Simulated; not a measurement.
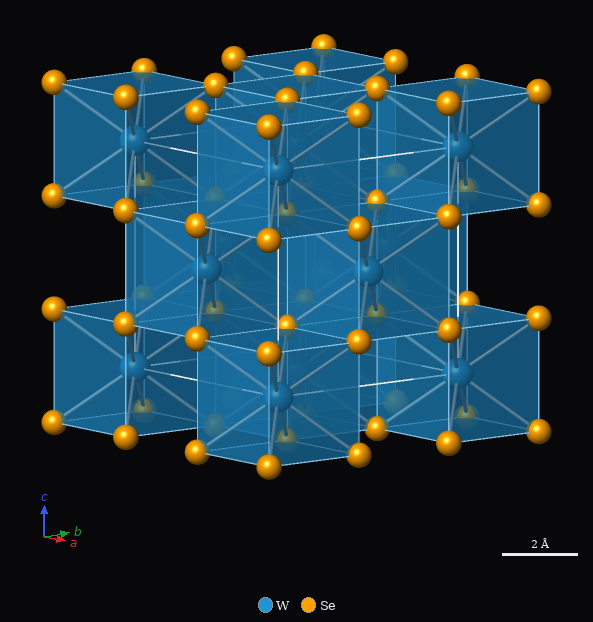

The structure as given in the input (polyhedral view of the cell 4 times as large as that of the calculation, set on its symmetry axes, seen at an oblique angle; polyhedra are completed across the faces of the cell). An atom can appear more than once, as a periodic image.

## Run report: WSe$_{2}$, single-point calculation

System: WSe$_{2}$ (Fm-3m, 3 atoms in the cell).
Method: DFT, r2SCAN, plane waves, PAW.

The structure was built on a prototype by a generator. The run did not end well. The geometry comes from this level: r2SCAN.

### The input
```yaml
crystal:
  lattice:
    - [0.0, 3.0924832564, 3.0924832564]
    - [3.0924832564, 0.0, 3.0924832564]
    - [3.0924832564, 3.0924832564, 0.0]
  atoms:
    - { symbol: W, position: [0.0, 0.0, 0.0] }
    - { symbol: Se, position: [0.25, 0.25, 0.25] }
    - { symbol: Se, position: [0.75, 0.75, 0.75] }
kpoints:
  mp_grid: { grid: [6, 6, 6] }
hamiltonian:
  xc: r2scan
scf:
  occupations: { method: fermi_dirac, width: 0.02 }
output:
  optics:
    e_range: [0, 15]
    de: 0.2
    sigma: 0.03
    scissors: -3
    scheme: gaussian
    drude_damping: 0.2
    bands: { spectra_wanted_up_to: 15 }
```

Hardware: 4 threads of Arm Neoverse V1, 24 GiB of memory available, shared host.

Run as:
```bash
dft run input.yaml --threads 4 --pin off --max-ram 3686MiB --backend cpu --events-out ev --progress --plain --runs-dir out
```

### Log
```
Engine: dft, aarch64-unknown-linux-gnu
Pseudopotentials: kind: paw
Pseudopotential: W, paw, valence charge 14, recommended cutoff 500 eV (meta_gga), W.paw
Pseudopotential: Se, paw, valence charge 16, recommended cutoff 500 eV (meta_gga), Se.paw
Functional definition: r2SCAN
  parameter k0 = 0.174
  parameter k1 = 0.065
  parameter a1 = 4.9479
  exchange = r2scan_x(k0 = k0, k1 = k1, a1 = a1)
  correlation = r2scan_c
Crystal: 3 atoms, lattice volume = 59.150 Å³
Basis set: ecut = 500 eV, 1459 PW (Γ), exchange–correlation on 128×128×128 points (64 copies of the dense FFT grid, shifted against one another)
Bands: 28, of which v1, the nominal top of the filled ones, is band 23 counted from 1 (22 counted from 0)
Symmetry: 48 space group operations
Space group: Fm-3m (ITA 225), of the structure as read, at distance tolerance 3.9e-5 Å
k-points: 16 of 216
Non-local potential: W, projectors of the file, l = 0: 3, l = 1: 2, l = 2: 2, l = 3: 1
Non-local potential: Se, projectors of the file, l = 0: 2, l = 1: 2, l = 2: 3, l = 3: 1
PAW form: soft (Blöchl's): semilocal exchange-correlation on the pseudo side does not see the compensation charge
PAW frozen core: W, regenerated for the run's functional (the file was generated under x = pbe(κ = 0.804, μ = 0.2195149727645171), c = pbe(β = 0.06672455060314922))
PAW frozen core: Se, regenerated for the run's functional (the file was generated under x = pbe(κ = 0.804, μ = 0.2195149727645171), c = pbe(β = 0.06672455060314922))
PAW one-centre angular grid: W, 590 points (default); XC on 160 Gauss nodes
PAW one-centre angular grid: Se, 590 points (default); XC on 160 Gauss nodes
Initial density: superposition of atomic densities (neutral atoms: chi_scale 0, normalization atom), corrected by the library's trained network
Initial wavefunctions: pseudopotential atomic-orbital guess
Functional: x = r2scan, c = r2scan; τ floored in thin density (d = 2e-4 eV/Å³)
SCF iter   1: F=—  HF=-21352.652494 eV  |F-HF|=—  |Δ(HF+E_count)|=         —  Δρ=6.70e-3  dr2=1.80e-2  dr2_τ=3.51e-2  ethr=1.77e-3  ⟨swp⟩=6.1  Hψ=1847  notcnv=0
preconditioner: auto → LDOS  [insulator: Δε(μ)=0.099 eV  Ē_g=8.929 eV  σ=0.020 eV  W_gap=0.57  n_scr=14 (ndim 8)  ℏωp=20.5 eV  f_vac=0.054  D(μ)=6.59/eV (n_scr^D=88)  ε∞_Penn≈6.3  β→1.0]
SCF iter   2: F=—  HF=-21352.713201 eV  |F-HF|=—  |Δ(HF+E_count)|=   6.07e-2  Δρ=2.63e-3  dr2=1.79e-3  dr2_τ=1.95e-4  ethr=3.92e-5  ⟨swp⟩=3.0  Hψ=1040  notcnv=0  defer=3
SCF iter   3: F=—  HF=-21352.716500 eV  |F-HF|=—  |Δ(HF+E_count)|=   3.30e-3  Δρ=1.40e-3  dr2=9.47e-4  dr2_τ=5.69e-5  ethr=3.90e-6  ⟨swp⟩=2.0  Hψ=874  notcnv=0  defer=3
SCF iter   4: F=—  HF=-21352.717081 eV  |F-HF|=—  |Δ(HF+E_count)|=   5.82e-4  Δρ=5.53e-4  dr2=1.71e-4  dr2_τ=1.69e-5  ethr=2.06e-6  ⟨swp⟩=2.0  Hψ=874  notcnv=0  defer=3
SCF iter   5: F=—  HF=-21352.717230 eV  |F-HF|=—  |Δ(HF+E_count)|=   1.49e-4  Δρ=2.27e-4  dr2=3.78e-5  dr2_τ=9.41e-7  ethr=3.72e-7  ⟨swp⟩=2.0  Hψ=794  notcnv=0  defer=3
SCF iter   6: F=—  HF=-21352.717257 eV  |F-HF|=—  |Δ(HF+E_count)|=   2.68e-5  Δρ=1.13e-4  dr2=1.48e-5  dr2_τ=2.73e-7  ethr=8.21e-8  ⟨swp⟩=2.0  Hψ=569  notcnv=0  defer=3
SCF iter   7: F=—  HF=-21352.717255 eV  |F-HF|=—  |Δ(HF+E_count)|=   1.92e-6  Δρ=2.06e-5  dr2=1.86e-7  dr2_τ=8.96e-9  ethr=3.23e-8  ⟨swp⟩=2.0  Hψ=534  notcnv=0  defer=3
SCF iter   8: F=—  HF=-21352.717254 eV  |F-HF|=—  |Δ(HF+E_count)|=   1.16e-6  Δρ=4.78e-6  dr2=1.10e-8  dr2_τ=3.24e-10  ethr=4.05e-10  ⟨swp⟩=2.0  Hψ=636  notcnv=0  defer=3
SCF iter   9: F=—  HF=-21352.717254 eV  |F-HF|=—  |Δ(HF+E_count)|=   1.29e-8  Δρ=6.22e-7  dr2=1.55e-10  dr2_τ=1.51e-11  ethr=2.38e-11  ⟨swp⟩=2.0  Hψ=599  notcnv=0  defer=3
SCF iter  10: F=-21352.717254 eV  HF=-21352.717254 eV  |F-HF|=3.64e-12  |Δ(HF+E_count)|=  2.95e-10  Δρ=1.38e-7  dr2=8.85e-12  dr2_τ=8.99e-13  ethr=1.00e-12  ⟨swp⟩=2.8  Hψ=1467  notcnv=0
SCF 1 converged in 10 iterations: F = -21352.717254 eV  dr2 = 8.85e-12
  greatest PAW one-centre occupation: 1.000 electrons in one spin orbital (limit 2), on the Se atom at site 2 (counted from 0), in its partial waves of l = 2
```

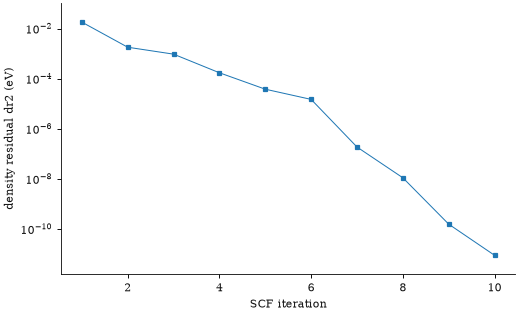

Convergence of the self-consistent field: density residual dr2 against the SCF iteration. The residual falls at every step. The field converged; the run failed or was cut off later.

```
NSCF: frozen V_eff on 16 k-points
SCF converged after 10 iterations
Free energy (F): -21352.717254 eV
Harris-Foulkes:  -21352.717254 eV  (|F-HF|=3.64e-12)
Internal energy: -21352.709440 eV  (E = F + TS)
E sigma→0 (E₀):  -21352.713347 eV
Entropy (-TS):   -0.007814 eV (-2.605 meV/atom)
Fermi energy:    13.561136 eV
--- Per-component energies (eV) ---
  E_band       = -851.162047
  E_kinetic    = 689.192158
  E_local      = -5209.880317  (includes V_loc(G=0)·N_el)
  E_nonlocal   = -1185.612611
  E_hartree    = 2512.138224
  E_xc         = -444.886557
  E_vxc        = -470.428089  (∫ρ·V_xc dr)
  E_paw        = -12444.900817  (= ΣΔE_a)
  E_vpaw       = 277.632788  (= ΣTr[D̂ρ^β])
  E_aug_tail   = -0.000451  (compensation charges beyond the density's cutoff)
  E_vtau       = 23.657820  (kinetic-family band-sum trace: ∫τ·v_τ [+ j·A + Jᵃ·Aᵃ] dr)
  E_ewald      = -5264.641580
  E_core_change = -4.117489  (= ΣΔE_core)
  E_smearing   = -0.007814  (= −TS)
  E_closure    = 0.000000  (closes the sum)
  Σ components = -21352.717254   (vs F -21352.717254, Δ=0.00e0)
--- Band table (eV; the first three rows and the last of 16) ---
  k-point 0: bands = ["-62.5346", "-35.4320", "-35.4320", "-35.4316", "-35.4316", "-35.4316", "-35.4253", "-35.4253", "-35.4253", "-35.4164", "-35.4164", "-26.1373", "-26.1373", "-26.1373", "-2.7459", "1.7470", "7.4582", "7.4582", "7.4582", "12.7228", "12.7228", "13.0303", "13.0303", "13.0303", "18.1608", "18.1608", "18.1608", "18.2114"]
  k-point 1: bands = ["-62.5345", "-35.4313", "-35.4313", "-35.4309", "-35.4309", "-35.4309", "-35.4257", "-35.4257", "-35.4257", "-35.4175", "-35.4175", "-26.1423", "-26.1381", "-26.1381", "-2.4747", "1.2518", "7.6572", "7.6572", "8.2378", "11.6091", "11.6091", "11.7994", "13.8350", "13.8350", "16.0615", "17.3731", "17.3731", "19.1945"]
  k-point 2: bands = ["-62.5344", "-35.4300", "-35.4300", "-35.4292", "-35.4281", "-35.4281", "-35.4267", "-35.4267", "-35.4267", "-35.4203", "-35.4203", "-26.1523", "-26.1397", "-26.1397", "-1.7530", "0.2993", "8.1293", "8.1293", "9.4610", "10.1221", "10.7147", "10.7147", "13.5681", "13.5681", "15.1704", "17.6094", "17.6094", "19.9304"]
  k-point 15: bands = ["-62.5343", "-35.4301", "-35.4299", "-35.4289", "-35.4283", "-35.4279", "-35.4274", "-35.4271", "-35.4257", "-35.4211", "-35.4184", "-26.1545", "-26.1479", "-26.1447", "-0.6862", "-0.2699", "6.0278", "7.3684", "8.9270", "10.4237", "11.1774", "13.1606", "13.8158", "14.5050", "15.4558", "16.1967", "17.9088", "19.0288"]
Error: optics analysis refused: output.optics.scissors = -3 eV cannot be applied: solve channel 0 fills 24 bands at the first k-point but 22 at k-point 1, so the state has no one set of filled bands for the shift to part from the empty ones. Under a smearing a band crosses the Fermi level there. Set output.optics.scissors to 0, or drop output.optics
```

### Outcome

- outcome: ended with an error
- space group (tolerance 0.01 Å): Fm-3m (225)
- electrons treated: 46
- free energy: −21352.7173 eV
- Fermi energy: 13.561 eV
- wall time: 3.3 s (CPU time 11 s)
- peak memory: 0.47 GiB

Some settings of this run were drawn to be unusual or wrong. The run ended with an error. Notes on the run: an analysis step after the SCF failed.
